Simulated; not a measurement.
# Calculations on BH2BrF2

### Relaxation

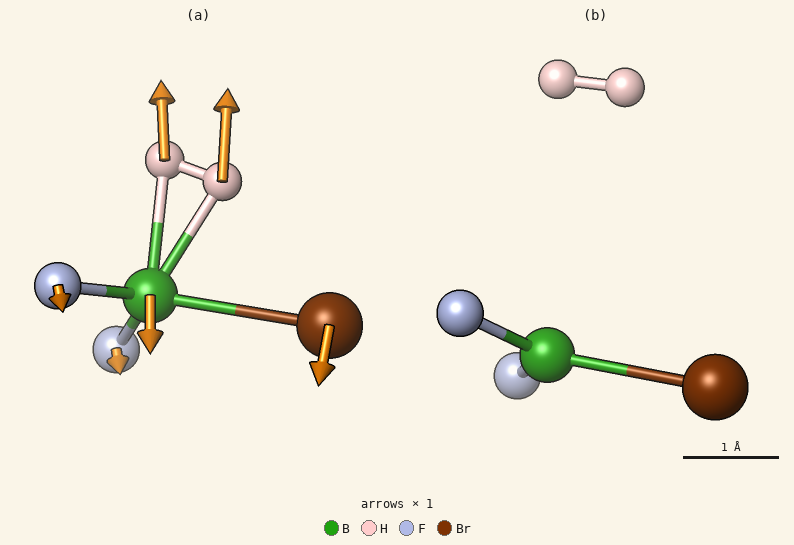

The structure of BH2BrF2 (started from a transition state, displaced along its imaginary mode) before (left) and after (right) a relaxation, at one scale. The orange arrows give the displacements, at their true length.

Style: ball-and-stick. Shown at a tilt.

The calculation used an electronic-structure code, RKS PBE0-D4/def2-TZVP. Set-up: force threshold 0.005 eV/Å; at most 200 steps.

Describe what moved and what it gained.

Answer. The energy falls by 1.173 eV in 20 accepted moves (22 points after the start). Largest force component: 4.2 eV/Å at the start, 0.0047 eV/Å at the end. The line search rejected the trial steps at points 6, 14 of the run, counted from 0. The atom that moves furthest after the best rigid fit is an H atom (1.03 Å). Largest moves by element: H 1.03 Å, Br 0.68 Å, B 0.66 Å, F 0.31 Å. Near-neighbour distances that change, for instance: B–H 1.431 → 3.006 Å, B–H 1.492 → 3.038 Å, Br–H 2.057 → 3.534 Å, B–Br 2.021 → 1.904 Å. Bonds break, among them: B–H (1.43 → 3.01 Å). Among the angles between lasting bonds that change: F–B–Br 117.4° → 120.4°, F–B–F 116.4° → 119.3°.

### Relaxation

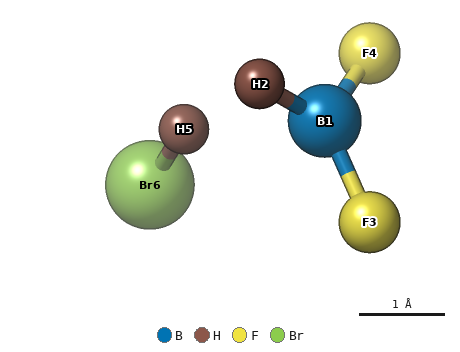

BH$_{2}$BrF$_{2}$ (started from a transition state, displaced along its imaginary mode), before the relaxation. A ball-and-stick model, seen at a tilt.

Computed with an electronic-structure code, RKS PBE0-D4/def2-TZVP.

The input:
```yaml
crystal:
  periodic: [false, false, false]
  atoms:
    - {symbol: B, position_ang: [-0.518607, -0.365938, -0.043028]}
    - {symbol: H, position_ang: [-0.808156, 0.664228, -0.493789]}
    - {symbol: F, position_ang: [-0.135373, -1.351326, -0.860899]}
    - {symbol: F, position_ang: [-0.819822, -0.627609, 1.232735]}
    - {symbol: H, position_ang: [0.512646, 0.955796, -0.162777]}
    - {symbol: Br, position_ang: [1.769211, 0.724849, 0.327858]}
basis:
  gaussian: {orbitals: def2-TZVP}
hamiltonian: {xc: pbe0, dispersion: d4}
relax: {f_tol: 0.005, max_steps: 200}
```

Launched with:
```bash
dft run in.yaml --threads 4 --pin off --events-out ev --progress --plain --max-ram 9574MiB
```

### Where does the relaxation end?

Over 21 accepted moves (25 points after the start) the energy falls by 0.782 eV. The largest force component goes from 3 to 0.0011 eV/Å. The line search rejected the trial steps at points 10, 16, 23, 24 of the run, counted from 0. The forces were under the threshold at step 19 (counted from 0), but the run went on from there. The atom that moves furthest after the best rigid fit is H5 (1.60 Å). Largest moves by element: H 1.60 Å, B 0.52 Å, F 0.38 Å, Br 0.30 Å. Some distances before and after: B1–H5 1.681 → 3.786 Å, B1–Br6 2.562 → 3.363 Å, H5–Br6 1.369 → 1.421 Å, B1–H2 1.161 → 1.191 Å. Bond angles that change, for instance: F3–B1–F4 120.3° → 118.0°.

The structure at the end:

```xyz
6

B    -0.9183   -0.6968   -0.0593
H    -1.3196    0.3163   -0.5407
F    -0.3835   -1.6357   -0.8079
F    -1.0489   -0.9322    1.2273
H     1.6352    2.0958   -0.1899
Br    2.0351    0.8526    0.3706
```

After the run, drawn alike:

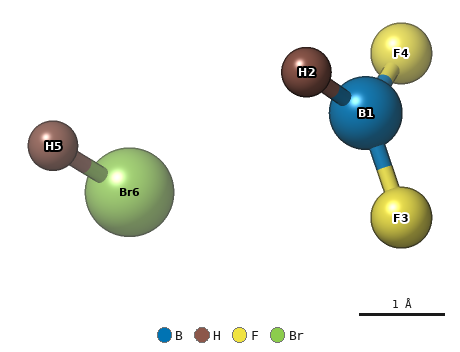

### Reaction

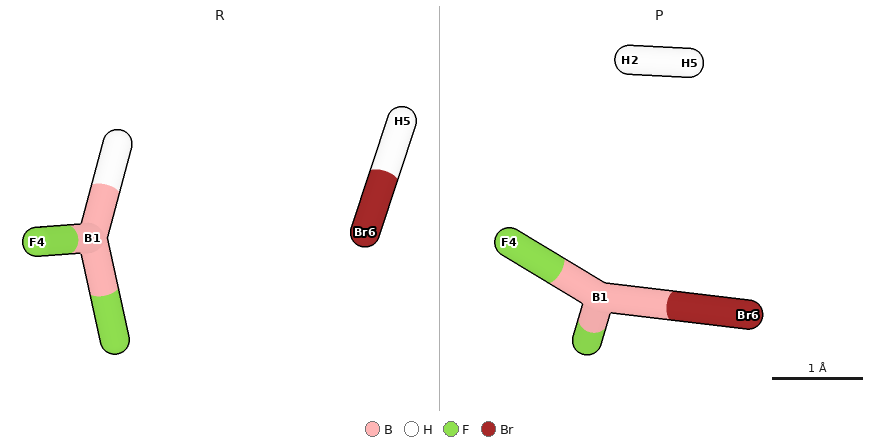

Reactant (R) and product (P) of one elementary step of BH₂BrF₂. Style: stick. Shown at a tilt.

Stationary points at PBE0-D4/def2-TZVP, single-point energies with B2PLYP, B97M-V, CAM-B3LYP-D4 (def2-TZVPP where no basis is named). The energies are electronic, without zero-point or thermal terms, and both ends are the relaxed geometries reached downhill from the saddle, with any fragments still in contact.

R:
```xyz
6

B    -0.8983   -0.7236   -0.0435
H    -1.3334    0.2729   -0.5303
F    -0.3440   -1.6538   -0.7888
F    -1.0094   -0.9502    1.2465
H     1.5719    2.1402   -0.2259
Br    2.0131    0.9144    0.3421
```

P:
```xyz
6

B     0.2896   -0.8630    0.3930
H    -1.1795    1.4649   -0.8919
F     0.0207   -1.4662   -0.7372
F    -0.6462   -0.7611    1.3026
H    -0.5128    1.7842   -0.7844
Br    2.0281   -0.1589    0.7180
```

Predict the saddle point between them and the barrier.

Answer. Counted by bonded pieces, R holds BHF₂ + HBr and P holds BBrF₂ + H₂. From R over the saddle to P, bonds form: B1–Br6 (3.36 → 2.29 → 1.90 Å), H2–H5 (3.47 → 1.04 → 0.75 Å). Bonds break: B1–H2 (1.19 → 1.32 → 3.04 Å), H5–Br6 (1.42 → 1.71 → 3.53 Å). The saddle has one imaginary mode, 894i cm⁻¹. The end R keeps a soft imaginary mode of 50i cm⁻¹, so it isn't quite a minimum. With B2PLYP the barrier is 30.0 kcal/mol from R and 38.3 kcal/mol from P, and P lies 8.3 kcal/mol below R.

```csv
level,barrier from R (kcal/mol),barrier from P (kcal/mol),P less R (kcal/mol)
B2PLYP,30.0,38.3,−8.3
B97M-V,26.2,35.9,−9.7
CAM-B3LYP-D4,30.2,37.6,−7.4
```

Saddle geometry:

```xyz
6

B    -0.2791   -0.3705    0.0368
H    -0.7579    0.7335   -0.5013
F    -0.1412   -1.3208   -0.8697
F    -0.8236   -0.5991    1.2180
H     0.2287    0.9659   -0.2591
Br    1.7729    0.5910    0.3753
```

The saddle point in the same view, with dashed sticks for the bonds that form or break:

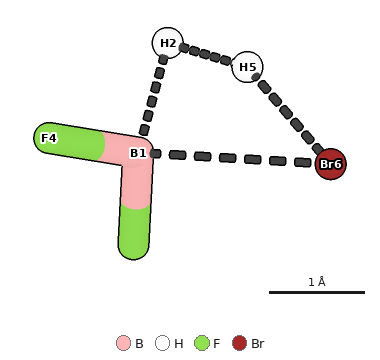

Limits of the set-up: the start holds two separate molecules, 3.4 Å apart at their closest, whose relative position is a soft coordinate.

### Reaction

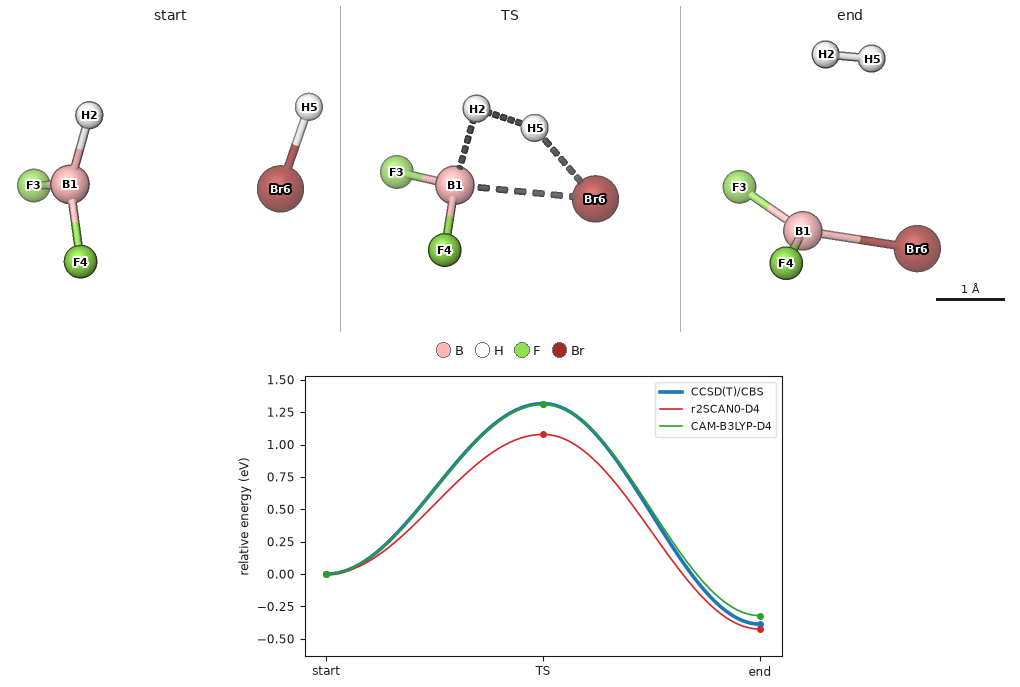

A reaction step of BH$_{2}$BrF$_{2}$, with its energy diagram. Style: ball-and-stick. Shown at a tilt. Dashed sticks mark bonds that form or break.

Stationary points at PBE0-D4/def2-TZVP, single-point energies with CCSD(T)/CBS, r2SCAN0-D4, CAM-B3LYP-D4 (def2-TZVPP where no basis is named). The energies are electronic, without zero-point or thermal terms, and both ends are the relaxed geometries reached downhill from the saddle, with any fragments still in contact. CCSD(T)/CBS stands for a frozen-core estimate: MP2 correlation extrapolated from def2-TZVPP and def2-QZVPP, CCSD(T) minus MP2 from the smaller set.

What happens, and what does it cost?

Answer. Counted by bonded pieces, the start holds BHF₂ + HBr and the end holds BBrF₂ + H₂. From the start over the saddle to the end, bonds form: B1–Br6 (3.36 → 2.29 → 1.90 Å), H2–H5 (3.47 → 1.04 → 0.75 Å). Bonds break: B1–H2 (1.19 → 1.32 → 3.04 Å), H5–Br6 (1.42 → 1.71 → 3.53 Å). The saddle has one imaginary mode, 894i cm⁻¹. The end the start keeps a soft imaginary mode of 50i cm⁻¹, so it isn't quite a minimum. With CCSD(T)/CBS the barrier is 1.32 eV from the start and 1.70 eV from the end, and the end lies 0.39 eV below the start.

```tsv
level	barrier from the start (eV)	barrier from the end (eV)	the end less the start (eV)
CCSD(T)/CBS	1.32	1.70	−0.39
r2SCAN0-D4	1.08	1.50	−0.42
CAM-B3LYP-D4	1.31	1.63	−0.32
```

Against CCSD(T)/CBS, CAM-B3LYP-D4 comes closest on the barrier from the start (−0.01 eV) and r2SCAN0-D4 misses most (−0.24 eV).

Limits of the set-up: the start holds two separate molecules, 3.4 Å apart at their closest, whose relative position is a soft coordinate.

### Path

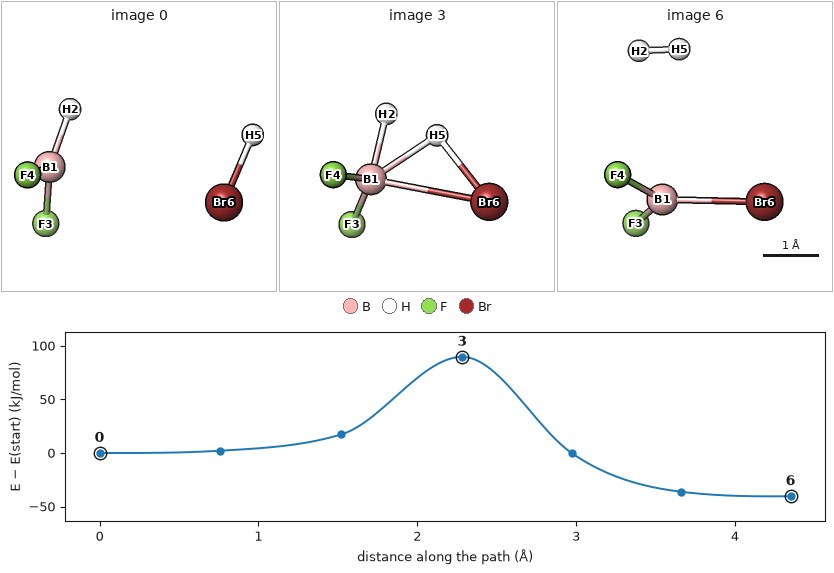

NEB run on BH₂BrF₂, made up of BHF$_{2}$ and HBr. Images are numbered from 0 (start) to 6 (end). Style: ball-and-stick. Shown at a tilt.

Computed with RKS PBE0-D4/def2-SVP.

Input
```yaml
crystal:
  periodic: [false, false, false]
  atoms:
    - {symbol: B, position_ang: [-0.923522, -0.689563, -0.063534]}
    - {symbol: H, position_ang: [-1.315621, 0.327883, -0.543424]}
    - {symbol: F, position_ang: [-0.394004, -1.630673, -0.813102]}
    - {symbol: F, position_ang: [-1.059380, -0.927131, 1.222170]}
    - {symbol: H, position_ang: [1.651834, 2.083613, -0.180207]}
    - {symbol: Br, position_ang: [2.040591, 0.835871, 0.378198]}
basis:
  gaussian: {orbitals: def2-SVP}
hamiltonian: {xc: pbe0, dispersion: d4}
neb:
  images: 5
  climbing: true
  max_iterations: 40
  initial_path: idpp
  final_atoms:
    - {symbol: B, position_ang: [0.340725, -0.839933, 0.401756]}
    - {symbol: H, position_ang: [-1.269199, 1.386432, -0.894156]}
    - {symbol: F, position_ang: [0.083786, -1.475718, -0.713235]}
    - {symbol: F, position_ang: [-0.583066, -0.770615, 1.326552]}
    - {symbol: H, position_ang: [-0.618133, 1.741496, -0.804054]}
    - {symbol: Br, position_ang: [2.045787, -0.041662, 0.683236]}
```

Launched with:
```bash
dft run in.yaml --threads 4 --pin off --events-out ev --progress --plain --max-ram 9574MiB
```

Question: What happens along the path, and what is the barrier?

Answer: Breaking: B1–H2 (1.19 → 1.32 at the top → 3.04 Å), H5–Br6 (1.42 → 1.70 at the top → 3.53 Å). Forming: B1–Br6 (3.36 → 2.27 at the top → 1.90 Å), H2–H5 (3.47 → 1.06 at the top → 0.75 Å). The energy climbs by 89.7 kJ/mol to image 3 and then falls by 130.1 kJ/mol, so the end point sits at −40.4 kJ/mol. The band converged in 24 iterations. The largest component of the band force went from 3.7 to 0.048 eV/Å. The climbing image converged on the top of the path. The largest force component is 0.24 eV/Å at the start and 0.46 eV/Å at the end; unless such forces sit on atoms held in place, that end is no minimum, and the barrier measured from it can be far off.

Limits of the set-up: the start holds two separate molecules, 3.4 Å apart at their closest, whose relative position is a soft coordinate.

Run times: 18 of the runs behind this (inputs of 6 atoms) took 1.4 s to 1.8 min of wall time each (median 3 s), on 4 threads of Arm Neoverse V2. Of these: CAM-B3LYP-D4/def2-TZVPP (3 runs), 1.4 to 1.5 s each; r2SCAN0-D4/def2-TZVPP (3 runs), 2.2 to 2.5 s each; B97M-V/def2-TZVPP (3 runs), 3.4 to 4.2 s each; PBE0-D4/def2-TZVP vibrational analysis (3 runs), 24 to 39 s each; PBE0-D4/def2-TZVP (2 runs), 37 to 38 s each. The times give a sense of scale, and aren't a controlled comparison. The hosts were shared, so the times are rough. The program was a development build.
